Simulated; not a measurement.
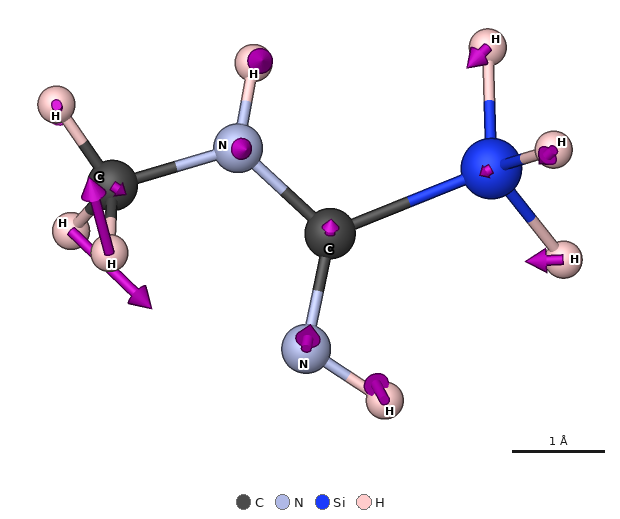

This is a relaxation of C2H8N2Si. The starting structure is drawn; purple arrows show the displacements, magnified 10 times. The two geometries are superimposed by the best rigid fit.

The picture is a ball-and-stick view, seen face on.

The start comes from PBE-D4/def2-SVP.

These are results of RKS PBE0-D4/def2-TZVP, not measurements.

Input file:
```yaml
crystal:
  periodic: [false, false, false]
  atoms:
    - {symbol: C, position_ang: [-1.685854, 1.284521, 0.148185]}
    - {symbol: N, position_ang: [-0.834155, 0.131720, 0.364425]}
    - {symbol: C, position_ang: [0.405468, 0.043442, -0.229360]}
    - {symbol: N, position_ang: [0.787172, 0.958554, -1.067030]}
    - {symbol: Si, position_ang: [1.391104, -1.558538, 0.142942]}
    - {symbol: H, position_ang: [-1.291018, 2.206306, 0.633582]}
    - {symbol: H, position_ang: [-1.742724, 1.496910, -0.937570]}
    - {symbol: H, position_ang: [-2.700362, 1.075779, 0.537834]}
    - {symbol: H, position_ang: [-1.006747, -0.446049, 1.186279]}
    - {symbol: H, position_ang: [1.710655, 0.728632, -1.461020]}
    - {symbol: H, position_ang: [1.085347, -2.604978, -0.894186]}
    - {symbol: H, position_ang: [1.044573, -2.121009, 1.500607]}
    - {symbol: H, position_ang: [2.856842, -1.230089, 0.090113]}
basis:
  gaussian: {orbitals: def2-TZVP}
hamiltonian: {xc: pbe0, dispersion: d4}
relax: {f_tol: 0.005, max_steps: 150}
```

Run as
```bash
dft run in.yaml --threads 4 --pin off --events-out ev --progress --plain --max-ram 10444MiB
```

Q: Which element moves most?

A: Hydrogen: up to 0.13 Å, against 0.04 Å for nitrogen.

Q: Describe the change and its energy.

A: The largest move after the best rigid fit is that of H6, 0.13 Å. By element the largest moves are H 0.13 Å, N 0.04 Å, C 0.02 Å, Si 0.02 Å. Near-neighbour distances that change, for instance: C3–Si5 1.917 → 1.897 Å, Si5–H12 1.510 → 1.490 Å, Si5–H11 1.505 → 1.485 Å, Si5–H13 1.503 → 1.484 Å. The energy falls by 5.79 kJ/mol in 10 accepted moves (11 points after the start). Largest force component: 0.89 eV/Å at the start, 0.0014 eV/Å at the end. The line search rejected the trial step at point 4 of the run, counted from 0. The run took 40 s on 4 threads of Arm Neoverse V2, with other jobs on the host.
